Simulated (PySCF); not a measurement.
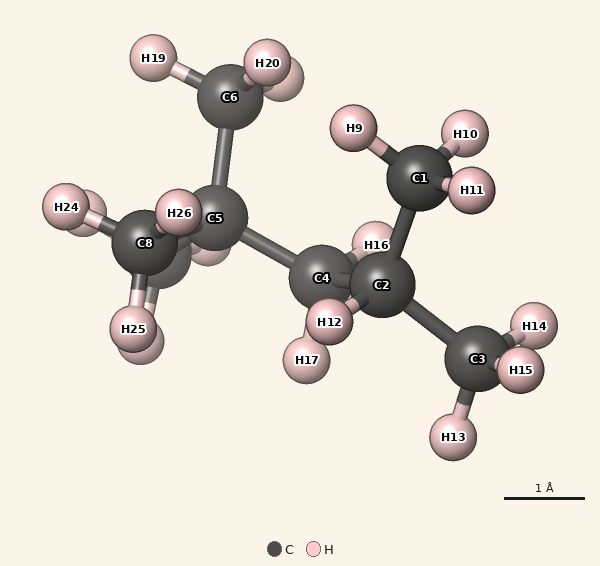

Figure 1. The input geometry (ball-and-stick view, seen at a tilt; atoms are numbered from 1 in the order of the input). Bond lengths as drawn: C–C 1.52 to 1.54 Å and C–H 1.09 to 1.10 Å.

**C$_{8}$H$_{18}$: energy and gradient calculation**

- system: C$_{8}$H$_{18}$
- method: BLYP/6-31G*, RKS (PySCF 2.14.0)

The geometry comes from this level: PBE0-D4/def2-TZVP. Figures and captions count atoms from 1; the log counts them from 0 in places.

**Input (calc.py)**
```python
from pyscf import gto, dft

mol = gto.M(
    atom=[
    ('C', (-0.263700, -1.203200, -1.847000)),
    ('C', (0.299700, -1.401500, -0.446400)),
    ('C', (0.035800, -2.829600, 0.016500)),
    ('C', (-0.243800, -0.434400, 0.606700)),
    ('C', (0.012600, 1.079700, 0.477600)),
    ('C', (-0.954700, 1.748300, -0.499000)),
    ('C', (-0.223700, 1.696600, 1.856700)),
    ('C', (1.451200, 1.361600, 0.054900)),
    ('H', (0.065800, -0.268100, -2.301100)),
    ('H', (-1.358200, -1.202300, -1.833300)),
    ('H', (0.058200, -2.014500, -2.505600)),
    ('H', (1.387500, -1.269800, -0.498700)),
    ('H', (0.464200, -3.015900, 1.004700)),
    ('H', (-1.040000, -3.023600, 0.079500)),
    ('H', (0.462900, -3.556700, -0.678900)),
    ('H', (-1.327000, -0.592000, 0.700000)),
    ('H', (0.182600, -0.750800, 1.566600)),
    ('H', (-1.991800, 1.559100, -0.207600)),
    ('H', (-0.802800, 2.831700, -0.499400)),
    ('H', (-0.827400, 1.398800, -1.523200)),
    ('H', (-1.234300, 1.478500, 2.214600)),
    ('H', (-0.107400, 2.783600, 1.824400)),
    ('H', (0.484200, 1.302800, 2.591300)),
    ('H', (1.649900, 2.437000, 0.069300)),
    ('H', (2.163300, 0.882600, 0.733500)),
    ('H', (1.656900, 1.001900, -0.956000)),
],
    spin=0,
    verbose=3,
    charge=0,
    basis='6-31g*',
    max_memory=39680,
)

mf = dft.RKS(mol)
mf.xc = 'blyp'
mf.grids.level = 3
mf.conv_tol = 1e-09
mf.kernel()

energy = mf.e_tot
print('E = %.10f Eh' % energy)
grad = mf.nuc_grad_method().kernel()
```

Machine: 56 threads of Arm Neoverse N1, 90 GiB of memory available, host not shared.

Run as:
```bash
OMP_NUM_THREADS=56 python calc.py
```

**What the program printed**
```
[file] SyntaxWarning: invalid escape sequence '\W'
  S = {(paw_set(r)[0], bool(re.search(r"spin_orbit\W+true|paw_fr", str((r.get("files") or {}).get("input") or "")) or re.search("(?i)spin.orbit\W+(value\W+)?(true|yes)|value\W+spin-orbit", json.dumps(r.get("inputs"), default=str)))) for r in records}
converged SCF energy = -315.458802255057
E = -315.4588022551 Eh
--------------- RKS gradients ---------------
         x                y                z
0 C     0.0012916733    -0.0002900502     0.0056281549
1 C    -0.0040058947     0.0000622564     0.0003993877
2 C     0.0002655463     0.0057648264    -0.0014381238
3 C     0.0024160924     0.0014420692    -0.0036100069
4 C     0.0000229915    -0.0000535821     0.0003021425
5 C     0.0037158741    -0.0029237911     0.0037895874
6 C     0.0009666147    -0.0028464541    -0.0053797390
7 C    -0.0056894580    -0.0016146121     0.0015187383
8 H    -0.0017361699    -0.0054327498     0.0035977712
9 H     0.0068955761     0.0000923827     0.0007438038
10 H    -0.0017107445     0.0050114331     0.0049940754
11 H    -0.0066098641    -0.0003379688     0.0004766617
12 H    -0.0025905974     0.0019951460    -0.0063947780
13 H     0.0066489537     0.0020679866    -0.0006474465
14 H    -0.0026175500     0.0053255529     0.0041129090
15 H     0.0065437332     0.0014094352    -0.0010677961
16 H    -0.0022084009     0.0023493719    -0.0060379102
17 H     0.0070282597     0.0006242895    -0.0011406409
18 H    -0.0002131960    -0.0070716745     0.0007322101
19 H    -0.0001105309     0.0012796361     0.0064876258
20 H     0.0062383294     0.0008486558    -0.0031814381
21 H    -0.0005619380    -0.0070359976    -0.0008414228
22 H    -0.0041391507     0.0018972670    -0.0054660428
23 H    -0.0022575965    -0.0067411930     0.0001880547
24 H    -0.0052904596     0.0025887120    -0.0038230334
25 H    -0.0022671937     0.0016564735     0.0060835025
----------------------------------------------
```

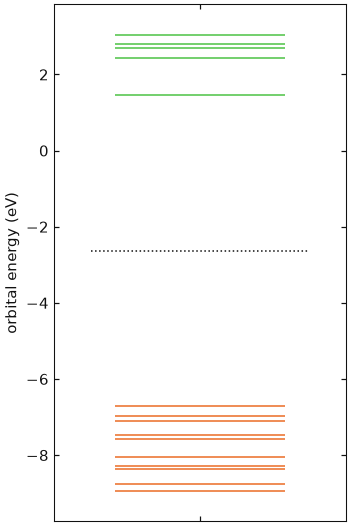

Figure 2. Orbital energies near the frontier; the dotted line parts filled from empty levels, and levels within 0.02 eV of each other stand side by side. Highest filled −6.71 eV, lowest empty 1.45 eV, 8.16 eV apart.

**Key numbers**

| quantity | value |
| --- | --- |
| outcome | converged |
| total energy | −315.458802 hartree |
| basis functions | 148 |
| largest force | 0.374 eV/Å |
| HOMO | −6.71 eV |
| LUMO | 1.45 eV |
| dipole moment | 0.10 D |
| wall time | 17 s (CPU time 5.8 min) |
| peak memory | 1.9 GiB |
